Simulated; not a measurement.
**Computed against measured: atomisation enthalpy at 298 K**

10 molecules holding an element from Na to Cl; the atomisation enthalpy at 298 K in kJ/mol, computed less measured. Shapes, held fixed at every level: PBE0-D4/def2-TZVP. Flexible molecules stand in one conformer, not always the lowest. Thermal terms are harmonic and unscaled (PBE0-D4/def2-TZVP); the spin-orbit lowering of the free atoms is taken from their spectra. Programs: an electronic-structure code. Measured values: Active Thermochemical Tables, CRC Handbook of Chemistry and Physics, NIST-JANAF tables.

Levels: A = SPW92/def2-TZVPP; B = r2SCAN0-D4/def2-TZVPP; C = B2PLYP/def2-TZVPP.

| molecule | from tabulated heats | A | B | C |
| --- | --- | --- | --- | --- |
| PF3 (SMILES FP(F)F) | 1513 | +320 | -85 | -32 |
| C2HClF2 (SMILES FC(F)=CCl) | 2247 | +558 | -17 | +6 |
| C2H3ClO (acetyl chloride) | 2700 | +480 | -47 | -28 |
| SF6 (sulfur hexafluoride) | 1974 | +703 | -99 | -76 |
| C2H5Cl (chloroethane) | 2756 | +381 | -23 | -32 |
| C3H5Cl (SMILES C=C(C)Cl) | 3383 | +505 | -37 | -40 |
| C3H8S (SMILES CC(C)S) | 4248 | +590 | -33 | -52 |
| Si(CH3)3Cl (chlorotrimethylsilane) | 5037 | +615 | -27 | -68 |
| C4H9ClO (2-chloroethyl ethyl ether) | 5501 | +812 | -95 | -100 |
| C4H10S2 (SMILES CCSSCC) | 5681 | +843 | -44 | -80 |

(1) Sum up the errors.

Results:

(1) 
```csv
level,kind,mean error,mean absolute error,worst case
SPW92/def2-TZVPP,LDA,+580.7,580.7,C4H10S2
r2SCAN0-D4/def2-TZVPP,global hybrid,-50.7,50.7,SF6
B2PLYP/def2-TZVPP,double hybrid,-50.2,51.4,C4H9ClO
```

On this set r2SCAN0-D4/def2-TZVPP has the smallest mean absolute error and SPW92/def2-TZVPP the largest. SPW92/def2-TZVPP is too high in 10 of 10; r2SCAN0-D4/def2-TZVPP is too low in 10 of 10; B2PLYP/def2-TZVPP is too low in 9 of 10. The heats of PF3, C3H5Cl, Si(CH3)3Cl come from older tables and can be uncertain by 10 kJ/mol or more. The tabulated values of C2HClF2, C4H9ClO are in doubt (older tables, estimates, or at odds with other calculations) and kept here. Over the 8 molecules whose values aren't doubted the mean absolute errors are A 554.6; B 49.4; C 51.0. The smallest two are near a tie. The set is small.

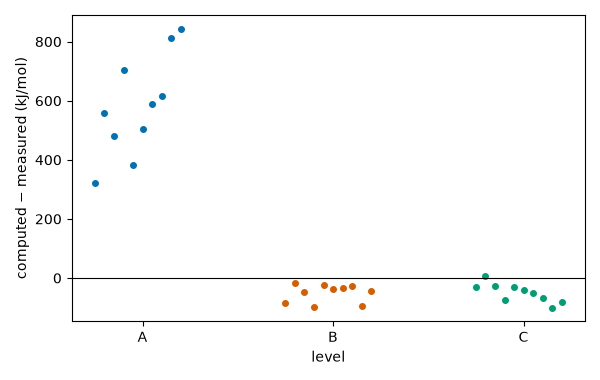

Errors of each level, one point a molecule.

Cost: 40 timed runs behind this (inputs of 4 to 16 atoms) took 0.4 s to 4.7 min of wall time each (median 3.3 s), on 2 to 4 threads of various AMD EPYC, Arm Neoverse and Intel Xeon processors (where recorded), plus one NVIDIA H100 GPU for 8 of the runs. For example: r2SCAN0-D4/def2-TZVPP single point (10 runs), 1.1 to 8 s each on 2 to 4 threads, plus one NVIDIA H100 GPU for 2 of the runs; PBE0-D4/def2-TZVP vibrational analysis (10 runs), 10 s to 4.7 min each on 2 to 4 threads, plus one NVIDIA H100 GPU for 2 of the runs. This isn't a like-for-like benchmark. Some hosts and some GPUs were shared with other jobs. The program was a development build.
